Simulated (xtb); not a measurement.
## Run report: C4H14Al2, geometry relaxation (part 1 of 4)

C4H14Al2, computed with GFN2-xTB (xtb 6.7.1).

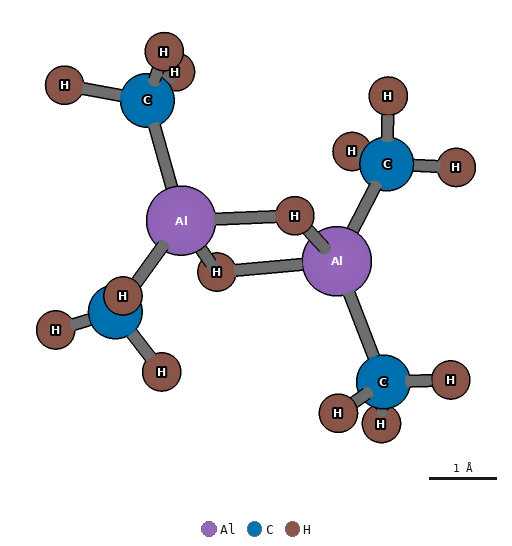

*The starting structure (ball-and-stick view, seen at a tilt). Sticks mark near contacts.*

Bond lengths as drawn: Al–C 1.92 to 2.01 Å, Al–H 1.75 to 1.91 Å and C–H 0.97 to 1.28 Å.

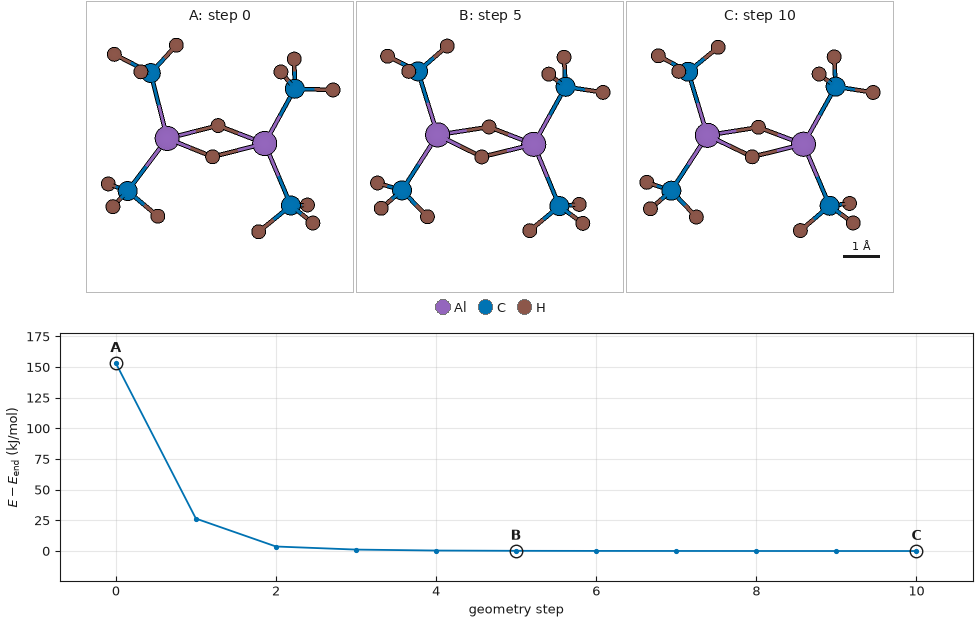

*Frames of the relaxation (ball-and-stick view, seen at a tilt) above the curves, on which the letters mark them (steps are counted from 0).*

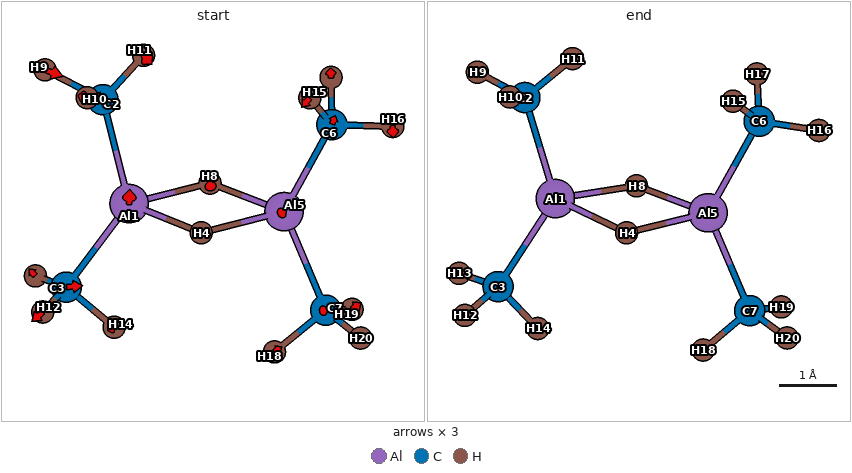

*Before (left) and after (right) the relaxation, at one scale (ball-and-stick view, seen at a tilt). The red arrows give the displacements, magnified 3 times.*

Over 10 geometry steps the energy falls by 153.3 kJ/mol. The largest move after the best rigid fit is that of H9, 0.12 Å. By element the largest moves are H 0.12 Å, Al 0.12 Å, C 0.10 Å. Distances before and after: C2–H9 1.280 → 1.095 Å, C3–H12 0.971 → 1.096 Å, Al1–H8 1.910 → 1.805 Å, C3–H13 0.997 → 1.096 Å. Among the angles that change: H12–C3–H13 119.3° → 106.5°, Al1–C2–H11 121.4° → 109.0°, Al1–C3–H14 99.1° → 109.0°. (Atoms are counted from 1 in the order of the input.)

The input that produced these results follows, with the program's output.

## The input (mol.xyz)
```
20
start
Al     1.23964000     0.31377000     0.54900000
C      1.57991000     2.18828000    -0.00643000
C      2.18193000    -0.88476000     1.85258000
H      0.61049000    -0.49361000    -0.87189000
Al    -1.20746000    -0.37504000    -0.51147000
C     -1.92263000     0.93638000    -1.71380000
C     -1.82910000    -2.21048000    -0.03829000
H     -0.60040000     0.43314000     1.04777000
H      2.19554000     2.93472000     0.83226000
H      2.23953000     2.23683000    -0.83356000
H      0.79125000     2.81704000    -0.35645000
H      2.93678000    -1.26515000     1.37452000
H      2.31202000    -0.54677000     2.78166000
H      1.39500000    -1.73591000     1.92101000
H     -1.27301000     1.44183000    -2.46769000
H     -2.77943000     0.67697000    -2.37772000
H     -2.32076000     1.78807000    -1.19244000
H     -0.94698000    -2.74816000     0.53741000
H     -2.59762000    -2.25337000     0.55933000
H     -1.98257000    -2.85112000    -0.94541000
```

## File input.inp
```
$chrg 0
$spin 0
$end
```

Launch command:
```bash
xtb mol.xyz --input input.inp --gfn 2 -o normal > mol.out
```

## What the program printed
```
* xtb version 6.7.1
   ID    Z sym.   atoms
    1   13 Al     1, 5
    2    6 C      2, 3, 6, 7
    3    1 H      4, 8-20

           -------------------------------------------------
          |                Calculation Setup                |
           -------------------------------------------------

          program call               : xtb mol.xyz --input input.inp --gfn 2 -o normal
          coordinate file            : mol.xyz
          omp threads                :                     1

molecular fragmentation (1/2 indicates fragments):
11111112111111111111
# atoms in fragment 1/2:    19     1
 fragment masses (1/2) :      115.11        1.01
CMA distance (Bohr)    :   2.429
constraining FC (au)   :  0.0500

           -------------------------------------------------
          |                 G F N 2 - x T B                 |
           -------------------------------------------------

      * Hamiltonian:
        H0-scaling (s, p, d)           1.850000    2.230000    2.230000
        zeta-weighting                 0.500000
      * Dispersion:
        s8                             2.700000
        a1                             0.520000
        a2                             5.000000
        s9                             5.000000
      * Repulsion:
        kExp                           1.500000    1.000000
        rExp                           1.000000
      * Coulomb:
        alpha                          2.000000
        third order                    shell-resolved
        anisotropic                    true
        a3                             3.000000
        a5                             4.000000
        cn-shift                       1.200000
        cn-exp                         4.000000
        max-rad                        5.000000

          ...................................................
          :                      SETUP                      :
          :.................................................:
          :  # basis functions                  50          :
          :  # atomic orbitals                  48          :
          :  # shells                           28          :
          :  # electrons                        36          :
          :  max. iterations                   250          :
          :  Hamiltonian                  GFN2-xTB          :
          :  restarted?                      false          :
          :  GBSA solvation                  false          :
          :  PC potential                    false          :
          :  electronic temp.          300.0000000     K    :
          :  accuracy                    1.0000000          :
          :  -> integral cutoff          0.2500000E+02      :
          :  -> integral neglect         0.1000000E-07      :
          :  -> SCF convergence          0.1000000E-05 Eh   :
          :  -> wf. convergence          0.1000000E-03 e    :
          :  Broyden damping             0.4000000          :
          :  net charge                          0          :
          :  unpaired electrons                  0          :
          ...................................................

 iter      E             dE          RMSdq      gap      omega  full diag
   1    -17.9445370 -0.179445E+02  0.936E+00    4.45       0.0  T
   2    -18.0055921 -0.610551E-01  0.519E+00    4.33       1.0  T
   3    -18.0091050 -0.351291E-02  0.277E+00    3.95       1.0  T
   4    -18.0266050 -0.175000E-01  0.930E-01    4.11       1.0  T
   5    -18.0276077 -0.100274E-02  0.587E-01    4.23       1.0  T
   6    -18.0280787 -0.470967E-03  0.446E-01    4.14       1.0  T
   7    -18.0282726 -0.193907E-03  0.147E-01    4.15       1.0  T
   8    -18.0282973 -0.247346E-04  0.437E-02    4.17       1.0  T
   9    -18.0282995 -0.218798E-05  0.285E-02    4.17       1.0  T
  10    -18.0283007 -0.122249E-05  0.104E-02    4.17       2.1  T
  11    -18.0283009 -0.147736E-06  0.372E-03    4.17       6.0  T
  12    -18.0283009 -0.487147E-07  0.221E-03    4.17      10.1  T
  13    -18.0283009 -0.879780E-08  0.799E-04    4.17      28.0  T
  14    -18.0283009 -0.209505E-08  0.375E-04    4.17      59.7  T

   *** convergence criteria satisfied after 14 iterations ***

         #    Occupation            Energy/Eh            Energy/eV
      -------------------------------------------------------------
         1        2.0000           -0.5703963             -15.5213
       ...           ...                  ...                  ...
        12        2.0000           -0.4401017             -11.9758
        13        2.0000           -0.4351626             -11.8414
        14        2.0000           -0.4306475             -11.7185
        15        2.0000           -0.3961496             -10.7798
        16        2.0000           -0.3733934             -10.1606
        17        2.0000           -0.3659643              -9.9584
        18        2.0000           -0.3614038              -9.8343 (HOMO)
        19                         -0.2082745              -5.6674 (LUMO)
        20                         -0.1580653              -4.3012
        21                         -0.1533894              -4.1739
        22                         -0.1414534              -3.8491
        23                         -0.1219432              -3.3182
       ...                                ...                  ...
        48                          1.0862003              29.5570
      -------------------------------------------------------------
                  HL-Gap            0.1531293 Eh            4.1669 eV
             Fermi-level           -0.2848392 Eh           -7.7509 eV

 SCC (total)                   0 d,  0 h,  0 min,  0.025 sec
 SCC setup                      ...        0 min,  0.000 sec (  0.742%)
 Dispersion                     ...        0 min,  0.000 sec (  0.923%)
 classical contributions        ...        0 min,  0.000 sec (  0.187%)
 integral evaluation            ...        0 min,  0.003 sec ( 13.326%)
 iterations                     ...        0 min,  0.012 sec ( 49.265%)
 molecular gradient             ...        0 min,  0.009 sec ( 34.887%)
 printout                       ...        0 min,  0.000 sec (  0.617%)

         :::::::::::::::::::::::::::::::::::::::::::::::::::::
         ::                     SUMMARY                     ::
         :::::::::::::::::::::::::::::::::::::::::::::::::::::
         :: total energy             -17.739939750996 Eh    ::
         :: gradient norm              0.269002038197 Eh/a0 ::
         :: HOMO-LUMO gap              4.166861507543 eV    ::
         ::.................................................::
         :: SCC energy               -18.028237942134 Eh    ::
         :: -> isotropic ES            0.053151593843 Eh    ::
         :: -> anisotropic ES          0.006366060188 Eh    ::
         :: -> anisotropic XC          0.005283648412 Eh    ::
         :: -> dispersion             -0.011384276894 Eh    ::
         :: repulsion energy           0.288298191139 Eh    ::
         :: add. restraining           0.000000000000 Eh    ::
         :: total charge               0.000000000000 e     ::
         :::::::::::::::::::::::::::::::::::::::::::::::::::::

      -----------------------------------------------------------
     |                   =====================                   |
     |                        A N C O P T                        |
     |                   =====================                   |
     |               Approximate Normal Coordinate               |
     |                Rational Function Optimizer                |
      -----------------------------------------------------------
      -----------------------------------------------------------
     |                   =====================                   |
     |                        A N C O P T                        |
     |                   =====================                   |
     |               Approximate Normal Coordinate               |
     |                Rational Function Optimizer                |
      -----------------------------------------------------------

          ...................................................
          :                      SETUP                      :
          :.................................................:
          :   optimization level            normal          :
          :   max. optcycles                   200          :
          :   ANC micro-cycles                  20          :
          :   degrees of freedom                54          :
          :.................................................:
          :   RF solver                   davidson          :
          :   write xtbopt.log                true          :
          :   linear?                        false          :
          :   energy convergence         0.5000000E-05 Eh   :
          :   grad. convergence          0.1000000E-02 Eh/α :
          :   maxmium RF displ.          1.0000000          :
          :   Hlow (freq-cutoff)         0.1000000E-01      :
          :   Hmax (freq-cutoff)         5.0000000          :
          :   S6 in model hess.         20.0000000          :
          ...................................................

generating ANC from exact Hessian ...
Using Lindh-Hessian (1995)
 Shifting diagonal of input Hessian by    1.0093308100199089E-002
 Lowest  eigenvalues of input Hessian
    0.010000    0.000000    0.000000    0.000000    0.000000    0.000000
    0.000000    0.010228    0.011005    0.011086    0.011202    0.011429
    0.012046    0.012267    0.012569    0.012779    0.012837    0.013678
 Highest eigenvalues
    1.012571    1.023517    1.051684    1.190328    1.350024    1.548785

........................................................................
.............................. CYCLE    1 ..............................
........................................................................

 iter      E             dE          RMSdq      gap      omega  full diag
   1    -18.0283009 -0.180283E+02  0.997E-05    4.17       0.0  T
   2    -18.0283009 -0.295834E-10  0.707E-05    4.17     316.1  T
   3    -18.0283009 -0.593303E-11  0.372E-05    4.17     601.0  T
     SCC iter.                  ...        0 min,  0.003 sec
     gradient                   ...        0 min,  0.009 sec
 * total energy  :   -17.7399398 Eh     change       -0.1961133E-09 Eh
   gradient norm :     0.2690018 Eh/α   predicted     0.0000000E+00 (-100.00%)
   displ. norm   :     0.3524210 α      lambda       -0.7295745E-01
   maximum displ.:     0.1353721 α      in ANC's #52, #42, #53, ...

........................................................................
.............................. CYCLE    2 ..............................
........................................................................

 iter      E             dE          RMSdq      gap      omega  full diag
   1    -18.0288989 -0.180289E+02  0.821E-01    4.22       0.0  T
   2    -18.0294216 -0.522668E-03  0.784E-01    4.26       1.0  T
   3    -18.0297693 -0.347740E-03  0.573E-01    4.25       1.0  T
   4    -18.0295495  0.219801E-03  0.250E-01    4.26       1.0  T
   5    -18.0297846 -0.235118E-03  0.785E-02    4.25       1.0  T
   6    -18.0297862 -0.158533E-05  0.335E-02    4.25       1.0  T
   7    -18.0297874 -0.120543E-05  0.163E-02    4.25       1.4  T
   8    -18.0297877 -0.275664E-06  0.516E-03    4.25       4.3  T
   9    -18.0297877 -0.202492E-07  0.297E-03    4.25       7.5  T
  10    -18.0297877 -0.823709E-08  0.901E-04    4.25      24.8  T
  11    -18.0297877 -0.125208E-08  0.696E-04    4.25      32.1  T
     SCC iter.                  ...        0 min,  0.009 sec
     gradient                   ...        0 min,  0.009 sec
 * total energy  :   -17.7882300 Eh     change       -0.4829029E-01 Eh
   gradient norm :     0.0938599 Eh/α   predicted    -0.4101165E-01 ( -15.07%)
   displ. norm   :     0.2572272 α      lambda       -0.1795571E-01
   maximum displ.:     0.1016788 α      in ANC's #43, #40, #52, ...

........................................................................
.............................. CYCLE    3 ..............................
........................................................................

 iter      E             dE          RMSdq      gap      omega  full diag
   1    -18.0406655 -0.180407E+02  0.649E-01    4.28       0.0  T
   2    -18.0408891 -0.223611E-03  0.628E-01    4.29       1.0  T
   3    -18.0410338 -0.144697E-03  0.469E-01    4.29       1.0  T
   4    -18.0409107  0.123074E-03  0.196E-01    4.31       1.0  T
   5    -18.0410392 -0.128512E-03  0.574E-02    4.30       1.0  T
   6    -18.0410409 -0.168213E-05  0.345E-02    4.30       1.0  T
   7    -18.0410420 -0.103712E-05  0.932E-03    4.30       2.4  T
   8    -18.0410420 -0.632787E-07  0.538E-03    4.30       4.2  T
   9    -18.0410421 -0.292404E-07  0.277E-03    4.30       8.1  T
  10    -18.0410421 -0.542755E-08  0.827E-04    4.30      27.0  T
  11    -18.0410421 -0.114239E-08  0.609E-04    4.30      36.7  T
     SCC iter.                  ...        0 min,  0.010 sec
     gradient                   ...        0 min,  0.008 sec
 * total energy  :   -17.7969075 Eh     change       -0.8677429E-02 Eh
   gradient norm :     0.0307282 Eh/α   predicted    -0.9571887E-02 (  10.31%)
   displ. norm   :     0.1235809 α      lambda       -0.2058636E-02
   maximum displ.:     0.0425416 α      in ANC's #23, #26, #20, ...
```

Cost: the xtb run behind this (20 atoms in its input) took 0.32 s of wall time on one thread of Intel Xeon at 2.7 GHz. The host was shared with other jobs, which can slow a run.
